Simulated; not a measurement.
# linear Fe chain under tension and compression, part 2 of 3

Aim: how do moment and conductance of the linear Fe chain follow its length?

DFT PBE, plane waves, PAW; relaxation of a chain's period (the session's first sound run).

So far, absolute moment (μB): step 2 (relaxing the period) 3.33.

## Step 3: The chain at a fixed length, period over the relaxed period 0.88, k-mesh 1×1×41

This step: DFT PBE, plane waves, PAW; channels and complex bands of a perfect chain.

The period is set to 0.88 times the relaxed one: shorter bonds widen the bands.

The cell differs from the one that the last finished run ended in (c 2.266 → 1.994 Å).

File input.yaml:

```yaml
crystal:
  lattice:
    - [7.5, 0.0, 0.0]
    - [0.0, 7.5, 0.0]
    - [0.0, 0.0, 1.9940359424]
  atoms:
    - { symbol: Fe, position: [0.5, 0.5, 0.0], spin: 2.95 }
magnetization:
  spin_polarized: true
kpoints:
  mp_grid: { grid: [1, 1, 41] }
scf:
  occupations: { method: fermi_dirac, width: 0.05 }
hamiltonian:
  xc: pbe
output:
  transmission:
    e_range: [-2, 2]
    de: 0.035
    kmesh: [1, 1]
    reduced_basis: true
    leads: [[0, 0]]
  stress: true
```

The run is started by

```console
$ dft run input.yaml --threads 4 --pin off --max-ram 8192MiB --backend cpu --events-out ev --progress --plain --runs-dir out
```

Numbers of over 12 decimals in the logs are rounded to 6 here.

The program printed:

```text
[...]
Crystal: 1 atoms, lattice volume = 112.165 Å³
Basis set: ecut = 420 eV, 2199 PW (Γ)
Bands: 14, of which v1, the nominal top of the filled ones, is band 8 counted from 1 (7 counted from 0)
Symmetry: 16 space group operations
[...]
k-points: 21 of 41
[...]
Starting moments: Σ|m| = 2.95 μB on 1 of 1 site
[...]
SCF iter   1: F=—  HF=-4475.518100 eV  |F-HF|=—  |Δ(HF+E_count)|=         —  Δρ=2.57e-2 (↑1.20e-2 ↓2.57e-2)  dr2=1.17e0  dr2_m=2.51e-1  M=2.752 μB ∫|m|=2.757 μB  β_m=0.30  ethr=3.10e-3  ⟨swp⟩=5.5  Hψ=3381  notcnv=0
[...]
SCF iter  10: F=-4476.936437 eV  HF=-4476.936437 eV  |F-HF|=1.89e-9  |Δ(HF+E_count)|=   7.32e-8  Δρ=2.92e-6 (↑2.92e-6 ↓2.50e-6)  dr2=8.01e-9  dr2_m=3.46e-9  M=2.318 μB ∫|m|=2.325 μB  ethr=2.34e-10  ⟨swp⟩=5.3  Hψ=2972  notcnv=0
SCF 1 converged in 10 iterations: F = -4476.936437 eV  dr2 = 8.01e-9
[...]
transmission: 6 of 36 steps passed
transmission: 9 of 36 steps passed
[...]
transmission: 36 of 36 steps passed
SCF converged after 10 iterations
Magnetization: 2.3180 μB (9.1590 up, 6.8410 down)
Absolute magnetization: 2.3251 μB (∫|ρ↑−ρ↓|, with the PAW one-centre terms)
[...]
Per-site moments (μB) at R_I (Å): [(1.940834, 0.822540)]
Free energy (F): -4476.936437 eV
[...]
Internal energy: -4476.915223 eV  (E = F + TS)
E sigma→0 (E₀):  -4476.925830 eV
Entropy (-TS):   -0.021214 eV (-21.214 meV/atom)
Fermi energy:    -2.069334 eV
[...]
--- Stress (GPa, compression-positive) ---
       -0.151925       0.000000       0.000000
        0.000000      -0.151925       0.000000
        0.000000       0.000000       3.680889
  P = ⅓ Tr σ = 1.1257 GPa (11.257 kbar)
--- Band table (eV; the first three rows and the last of 42) ---
  k-point 0 ↑: bands = [... 4 lower, -7.4170, -4.6406, -4.6285, -4.6278, -1.5994, -1.5994, -0.4717, -0.4717, ... 2 higher]
  k-point 1 ↑: bands = [... 4 lower, -7.3801, -4.6344, -4.6223, -4.6105, -1.6796, -1.6796, -0.3938, -0.3938, ... 2 higher]
  k-point 2 ↑: bands = [... 4 lower, -7.2702, -4.6159, -4.6037, -4.5586, -1.8782, -1.8782, -0.2011, -0.2011, ... 2 higher]
  k-point 20 ↓: bands = [... 4 lower, -4.5813, -4.5813, -0.9455, -0.9240, 0.1476, 3.7965, 8.6133, 9.5328, ... 2 higher]
--- Transmission ---
  basis      : 497 plane waves across, 3 finite elements along
  points     : 1, standing for a mesh of 1 x 1
  filling    : by the input's occupations and mesh, since the crystals that have channels conduct as metals do. If one of these is a semiconductor, that mesh has misplaced its level
  energies   : 115 from -2.000000 to 1.990000 eV about the Fermi level, 0.035000 eV apart; the leads are filled to 0.000000 eV, and channels, transmission and decay are at -0.005000 eV
  crystal 0  : Fe1, at the sites [0, 0], period 1.9940 Å: whole cells are its period
    offset         : up to 0.0000 Å between an atom of the period and one for which it stands
    filled         : 1.6 meV under the level at which it is neutral
    channels       : 4.000000e0 up, 6.000000e0 down
    conductance    : 6.8870e14 S/m² at 300 K; may be off by some 0.0 % by where its bands' edges are placed, 0.0 % from the distance to neutral
```

It took 33 s on 4 threads of Arm Neoverse V2, shared host; peak memory 0.44 GiB.

Reading the cycles: dr2 is the Hartree energy of the density residual (eV), the measure of convergence; HF is the Harris–Foulkes estimate of the energy, which meets the free energy F at convergence.

Numbers from this step:

- energy at zero smearing: -4476.9258 eV
- total moment: 2.318 μB
- absolute moment: 2.325 μB
- channels at the energy nearest the Fermi level, spin up: 4
- channels at the energy nearest the Fermi level, spin down: 6
- conductance of the lead as this run defines it: 5.000 G₀
- band gap: 0 eV

The open channels of the lead by energy, zero at the Fermi level:

```tsv
energy (eV)	spin up	spin down
-2.000	6	3
-1.510	6	4
-0.985	4	4
-0.495	4	4
-0.005	4	6
0.485	1	6
1.010	1	6
1.500	1	4
```

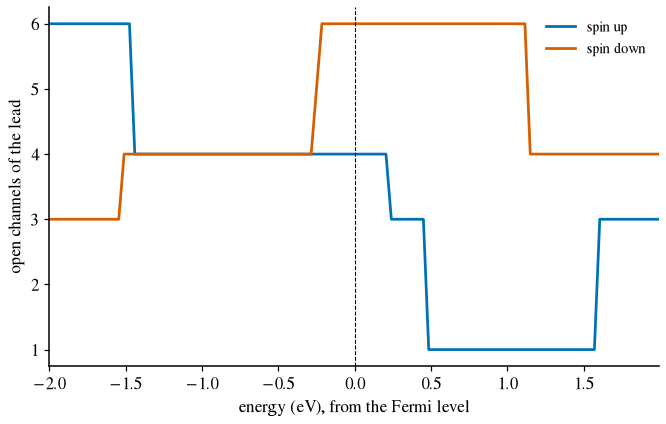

Open channels of the lead against energy.

Site moment by atom:

```tsv
atom	site moment (μB)
Fe1	1.94
```

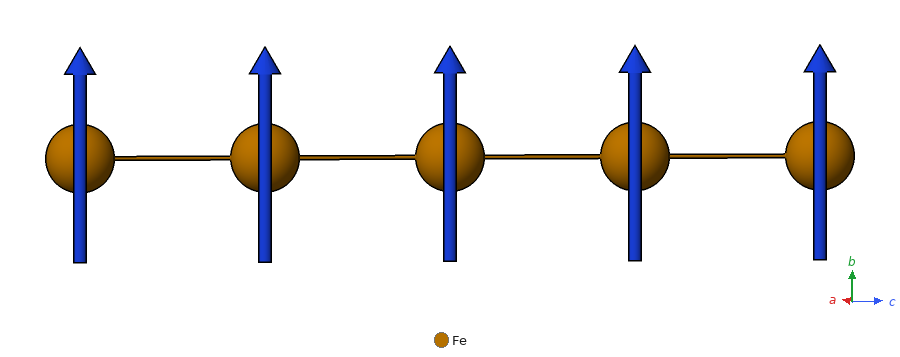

Site moment as arrows, the longest 1.94 μB. Up and down stand for the sign. Arrows give size and sign along the axis of quantisation, drawn up and down the page. 1×1×4 cells are drawn. Some periodic images of atoms are drawn too.

At the computed energy nearest the Fermi level there are 4 spin-up and 6 spin-down channels, and the thermal average gives 5.00 G₀.

## Step 4: The chain at a fixed length, period over the relaxed period 0.92, k-mesh 1×1×39

The period is set to 0.92 times the relaxed one: shorter bonds widen the bands.

The cell differs from the one that the last finished run ended in (c 1.994 → 2.085 Å).

input.yaml, as its differences from that of step 3:

```diff
@@ -4,3 +4,3 @@
     - [0.0, 7.5, 0.0]
-    - [0.0, 0.0, 1.9940359424]
+    - [0.0, 0.0, 2.0846739398]
   atoms:
@@ -10,3 +10,3 @@
 kpoints:
-  mp_grid: { grid: [1, 1, 41] }
+  mp_grid: { grid: [1, 1, 39] }
 scf:
```

The program printed:

```text
[...]
Crystal: 1 atoms, lattice volume = 117.263 Å³
Basis set: ecut = 420 eV, 2303 PW (Γ)
Bands: 14, of which v1, the nominal top of the filled ones, is band 8 counted from 1 (7 counted from 0)
Symmetry: 16 space group operations
[...]
k-points: 20 of 39
[...]
Starting moments: Σ|m| = 2.95 μB on 1 of 1 site
[...]
--- Transmission ---
  basis      : 497 plane waves across, 3 finite elements along
  points     : 1, standing for a mesh of 1 x 1
[...]
crystal 0  : Fe1, at the sites [0, 0], period 2.0847 Å: whole cells are its period
[...]
filled         : 10.5 meV over the level at which it is neutral
    channels       : 1.000000e0 up, 5.000000e0 down
[...]
[key lines of the parts left out:]
SCF converged after 13 iterations
Magnetization: 3.2029 μB (9.6014 up, 6.3986 down)
Free energy (F): -4477.119291 eV
Fermi energy:    -1.841084 eV
P = ⅓ Tr σ = 1.5864 GPa (15.864 kbar)
```

Elapsed: 35 s, on 4 threads; peak memory 0.44 GiB.

At the computed energy nearest the Fermi level there are 1 spin-up and 5 spin-down channels, and the thermal average gives 3.00 G₀.

Between step 3 and this run (period over the relaxed period 0.92 and k-mesh 1×1×39) the value for the conductance of the lead as this run defines it moves from 5.00 G₀ to 3.00 G₀ (-40 %).

## Step 5: The chain at a fixed length, period over the relaxed period 0.96, k-mesh 1×1×37

The period is set to 0.96 times the relaxed one: shorter bonds widen the bands.

The cell differs from the one that the last finished run ended in (c 2.085 → 2.175 Å).

input.yaml, as its differences from that of step 4:

```diff
@@ -4,3 +4,3 @@
     - [0.0, 7.5, 0.0]
-    - [0.0, 0.0, 2.0846739398]
+    - [0.0, 0.0, 2.1753119372]
   atoms:
@@ -10,3 +10,3 @@
 kpoints:
-  mp_grid: { grid: [1, 1, 39] }
+  mp_grid: { grid: [1, 1, 37] }
 scf:
```

The program printed:

```text
[...]
Crystal: 1 atoms, lattice volume = 122.361 Å³
Basis set: ecut = 420 eV, 2431 PW (Γ)
Bands: 14, of which v1, the nominal top of the filled ones, is band 8 counted from 1 (7 counted from 0)
Symmetry: 16 space group operations
[...]
k-points: 19 of 37
[...]
Starting moments: Σ|m| = 2.95 μB on 1 of 1 site
[...]
--- Transmission ---
  basis      : 497 plane waves across, 3 finite elements along
  points     : 1, standing for a mesh of 1 x 1
[...]
crystal 0  : Fe1, at the sites [0, 0], period 2.1753 Å: whole cells are its period
[...]
filled         : 12.8 meV over the level at which it is neutral
    channels       : 1.000000e0 up, 5.000000e0 down
[...]
[key lines of the parts left out:]
SCF converged after 11 iterations
Magnetization: 3.2509 μB (9.6254 up, 6.3746 down)
Free energy (F): -4477.237082 eV
Fermi energy:    -1.848473 eV
P = ⅓ Tr σ = 0.5976 GPa (5.976 kbar)
```

Wall time 34 s (4 threads); peak memory 0.43 GiB.

At the computed energy nearest the Fermi level there are 1 spin-up and 5 spin-down channels, and the thermal average gives 3.00 G₀.

For the conductance of the lead as this run defines it, step 3 gave 5.00 G₀; this run, with period over the relaxed period 0.96 and k-mesh 1×1×37, gives 3.00 G₀ (-40 %).

## Step 6: At a set period, period over the relaxed period 1, k-mesh 1×1×36

The period is set to 1.0 times the relaxed one, as the point of reference.

input.yaml, as its differences from that of step 5:

```diff
@@ -4,3 +4,3 @@
     - [0.0, 7.5, 0.0]
-    - [0.0, 0.0, 2.1753119372]
+    - [0.0, 0.0, 2.2659499345]
   atoms:
@@ -10,3 +10,3 @@
 kpoints:
-  mp_grid: { grid: [1, 1, 37] }
+  mp_grid: { grid: [1, 1, 36] }
 scf:
```

The program printed:

```text
[...]
Crystal: 1 atoms, lattice volume = 127.460 Å³
Basis set: ecut = 420 eV, 2511 PW (Γ)
Bands: 14, of which v1, the nominal top of the filled ones, is band 8 counted from 1 (7 counted from 0)
Symmetry: 16 space group operations
[...]
k-points: 19 of 36
[...]
Starting moments: Σ|m| = 2.95 μB on 1 of 1 site
[...]
--- Transmission ---
  basis      : 497 plane waves across, 3 finite elements along
  points     : 1, standing for a mesh of 1 x 1
[...]
crystal 0  : Fe1, at the sites [0, 0], period 2.2659 Å: whole cells are its period
[...]
filled         : 13.3 meV over the level at which it is neutral
    channels       : 1.000000e0 up, 5.000000e0 down
[...]
[key lines of the parts left out:]
SCF converged after 10 iterations
Magnetization: 3.3090 μB (9.6545 up, 6.3455 down)
Free energy (F): -4477.273306 eV
Fermi energy:    -1.861092 eV
P = ⅓ Tr σ = -0.0926 GPa (-0.926 kbar)
```

Run time: 34 s. Hardware: 4 threads; peak memory 0.44 GiB; 68 s of CPU time.

Table of open channels of the lead by energy, zero at the Fermi level:

```tsv
energy (eV)	spin up	spin down
-2.000	4	1
-1.510	4	1
-0.985	1	3
-0.495	1	4
-0.005	1	5
0.485	1	6
1.010	1	5
1.500	3	4
```

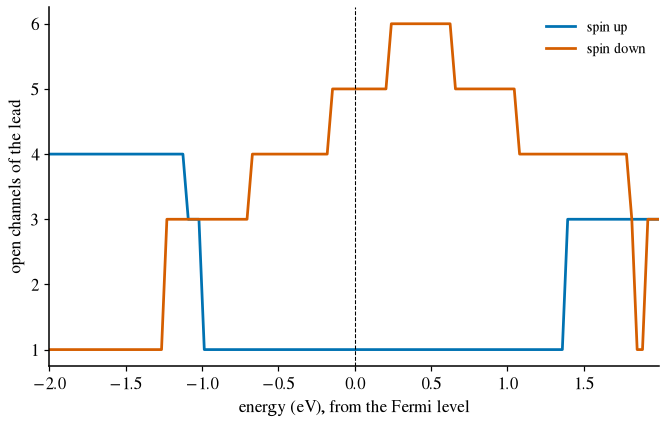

Open channels of the lead against energy.

At the computed energy nearest the Fermi level there are 1 spin-up and 5 spin-down channels, and the thermal average gives 3.00 G₀.

## Step 7: At a set period, period over the relaxed period 1.04, k-mesh 1×1×34

The period is set to 1.04 times the relaxed one: longer bonds narrow the bands.

The cell differs from the one that the last finished run ended in (c 2.266 → 2.357 Å).

input.yaml, as its differences from that of step 6:

```diff
@@ -4,3 +4,3 @@
     - [0.0, 7.5, 0.0]
-    - [0.0, 0.0, 2.2659499345]
+    - [0.0, 0.0, 2.3565879319]
   atoms:
@@ -10,3 +10,3 @@
 kpoints:
-  mp_grid: { grid: [1, 1, 36] }
+  mp_grid: { grid: [1, 1, 34] }
 scf:
```

The program printed:

```text
[...]
Crystal: 1 atoms, lattice volume = 132.558 Å³
Basis set: ecut = 420 eV, 2583 PW (Γ)
Bands: 14, of which v1, the nominal top of the filled ones, is band 8 counted from 1 (7 counted from 0)
Symmetry: 16 space group operations
[...]
k-points: 18 of 34
[...]
Starting moments: Σ|m| = 2.95 μB on 1 of 1 site
[...]
--- Transmission ---
  basis      : 497 plane waves across, 3 finite elements along
  points     : 1, standing for a mesh of 1 x 1
[...]
crystal 0  : Fe1, at the sites [0, 0], period 2.3566 Å: whole cells are its period
[...]
filled         : 4.1 meV over the level at which it is neutral
    channels       : 1.000000e0 up, 5.000000e0 down
[...]
[key lines of the parts left out:]
SCF converged after 10 iterations
Magnetization: 3.3536 μB (9.6768 up, 6.3232 down)
Free energy (F): -4477.257417 eV
Fermi energy:    -1.901339 eV
P = ⅓ Tr σ = -0.5432 GPa (-5.432 kbar)
```

Elapsed: 37 s, on 4 threads; peak memory 0.46 GiB; 78 s of CPU time.

At the computed energy nearest the Fermi level there are 1 spin-up and 5 spin-down channels, and the thermal average gives 3.00 G₀. The change of length costs 0.016 eV a cell and leaves an absolute moment of 3.37 μB a cell.

For the conductance of the lead as this run defines it, step 3 gave 5.00 G₀; this run, with period over the relaxed period 1.04 and k-mesh 1×1×34, gives 3.00 G₀ (-40 %).

## Step 8: At a set period, period over the relaxed period 1.08, k-mesh 1×1×33

The period is set to 1.08 times the relaxed one: longer bonds narrow the bands.

input.yaml, as its differences from that of step 7:

```diff
@@ -4,3 +4,3 @@
     - [0.0, 7.5, 0.0]
-    - [0.0, 0.0, 2.3565879319]
+    - [0.0, 0.0, 2.4472259293]
   atoms:
@@ -10,3 +10,3 @@
 kpoints:
-  mp_grid: { grid: [1, 1, 34] }
+  mp_grid: { grid: [1, 1, 33] }
 scf:
```

The program printed:

```text
[...]
Crystal: 1 atoms, lattice volume = 137.656 Å³
Basis set: ecut = 420 eV, 2665 PW (Γ)
Bands: 14, of which v1, the nominal top of the filled ones, is band 8 counted from 1 (7 counted from 0)
Symmetry: 16 space group operations
[...]
k-points: 17 of 33
[...]
Starting moments: Σ|m| = 2.95 μB on 1 of 1 site
[...]
--- Transmission ---
  basis      : 497 plane waves across, 4 finite elements along
  points     : 1, standing for a mesh of 1 x 1
[...]
crystal 0  : Fe1, at the sites [0, 0], period 2.4472 Å: whole cells are its period
[...]
filled         : 3.7 meV over the level at which it is neutral
    channels       : 1.000000e0 up, 5.000000e0 down
[...]
[key lines of the parts left out:]
SCF converged after 11 iterations
Magnetization: 3.3944 μB (9.6972 up, 6.3028 down)
Free energy (F): -4477.201096 eV
Fermi energy:    -1.926728 eV
P = ⅓ Tr σ = -0.8612 GPa (-8.612 kbar)
```

The job ended after 55 s (4 threads; peak memory 0.5 GiB).

At the computed energy nearest the Fermi level there are 1 spin-up and 5 spin-down channels, and the thermal average gives 2.99 G₀. The change of length costs 0.074 eV a cell and leaves an absolute moment of 3.42 μB a cell.

Between step 3 and this run (period over the relaxed period 1.08 and k-mesh 1×1×33) the value for the conductance of the lead as this run defines it moves from 5.00 G₀ to 2.99 G₀ (-40 %).

## Step 9: The chain at a fixed length, period over the relaxed period 1.13, k-mesh 1×1×32

The period is set to 1.13 times the relaxed one: longer bonds narrow the bands.

The cell differs from the one that the last finished run ended in (c 2.447 → 2.561 Å).

input.yaml, as its differences from that of step 8:

```diff
@@ -4,3 +4,3 @@
     - [0.0, 7.5, 0.0]
-    - [0.0, 0.0, 2.4472259293]
+    - [0.0, 0.0, 2.560523426]
   atoms:
@@ -10,3 +10,3 @@
 kpoints:
-  mp_grid: { grid: [1, 1, 33] }
+  mp_grid: { grid: [1, 1, 32] }
 scf:
```

The program printed:

```text
[...]
Crystal: 1 atoms, lattice volume = 144.029 Å³
Basis set: ecut = 420 eV, 2817 PW (Γ)
Bands: 14, of which v1, the nominal top of the filled ones, is band 8 counted from 1 (7 counted from 0)
Symmetry: 16 space group operations
[...]
k-points: 17 of 32
[...]
Starting moments: Σ|m| = 2.95 μB on 1 of 1 site
[...]
--- Transmission ---
  basis      : 497 plane waves across, 4 finite elements along
  points     : 1, standing for a mesh of 1 x 1
[...]
crystal 0  : Fe1, at the sites [0, 0], period 2.5605 Å: whole cells are its period
[...]
filled         : 7.4 meV over the level at which it is neutral
    channels       : 1.000000e0 up, 3.000000e0 down
[...]
[key lines of the parts left out:]
SCF converged after 2 iterations
Magnetization: 3.4379 μB (9.7190 up, 6.2810 down)
Free energy (F): -4477.105466 eV
Fermi energy:    -1.946642 eV
P = ⅓ Tr σ = -0.9444 GPa (-9.444 kbar)
```

Elapsed: 1.8 min, on 4 threads; peak memory 0.53 GiB.

At the computed energy nearest the Fermi level there are 1 spin-up and 3 spin-down channels, and the thermal average gives 1.94 G₀. The change of length costs 0.170 eV a cell and leaves an absolute moment of 3.46 μB a cell.

Between step 3 and this run (period over the relaxed period 1.13 and k-mesh 1×1×32) the value for the conductance of the lead as this run defines it moves from 5.00 G₀ to 1.94 G₀ (-61 %).

## Step 10: At a set period, period over the relaxed period 1.2, k-mesh 1×1×30

The period is set to 1.2 times the relaxed one: longer bonds narrow the bands.

The cell differs from the one that the last finished run ended in (c 2.561 → 2.719 Å).

input.yaml, as its differences from that of step 9:

```diff
@@ -4,3 +4,3 @@
     - [0.0, 7.5, 0.0]
-    - [0.0, 0.0, 2.560523426]
+    - [0.0, 0.0, 2.7191399214]
   atoms:
@@ -10,3 +10,3 @@
 kpoints:
-  mp_grid: { grid: [1, 1, 32] }
+  mp_grid: { grid: [1, 1, 30] }
 scf:
```

The program printed:

```text
[...]
Crystal: 1 atoms, lattice volume = 152.952 Å³
Basis set: ecut = 420 eV, 3033 PW (Γ)
Bands: 14, of which v1, the nominal top of the filled ones, is band 8 counted from 1 (7 counted from 0)
Symmetry: 16 space group operations
[...]
k-points: 16 of 30
[...]
Starting moments: Σ|m| = 2.95 μB on 1 of 1 site
[...]
--- Transmission ---
  basis      : 497 plane waves across, 4 finite elements along
  points     : 1, standing for a mesh of 1 x 1
[...]
crystal 0  : Fe1, at the sites [0, 0], period 2.7191 Å: whole cells are its period
[...]
filled         : 27.3 meV over the level at which it is neutral
    channels       : 1.000000e0 up, 2.000000e0 down
[...]
[key lines of the parts left out:]
SCF converged after 2 iterations
Magnetization: 3.5280 μB (9.7640 up, 6.2360 down)
Free energy (F): -4476.961203 eV
Fermi energy:    -1.971803 eV
P = ⅓ Tr σ = -0.9860 GPa (-9.860 kbar)
```

It took 92 s on 4 threads; peak memory 0.51 GiB; 3.6 min of CPU time.

At the computed energy nearest the Fermi level there are 1 spin-up and 2 spin-down channels, and the thermal average gives 1.53 G₀. The change of length costs 0.312 eV a cell and leaves an absolute moment of 3.54 μB a cell.

Between step 3 and this run (period over the relaxed period 1.2 and k-mesh 1×1×30) the value for the conductance of the lead as this run defines it moves from 5.00 G₀ to 1.53 G₀ (-69 %).

[end of part 2 of 3]

[Logs are printed without paths, hosts, clocks, repeated set-up lines and the standing remarks that a program may print on its own settings, such as how far it seeks lower states.]

[Hosts, paths, dates, database ids (printed as entryN), source tags and the programs' standing remarks are cut or masked in the printed files.]
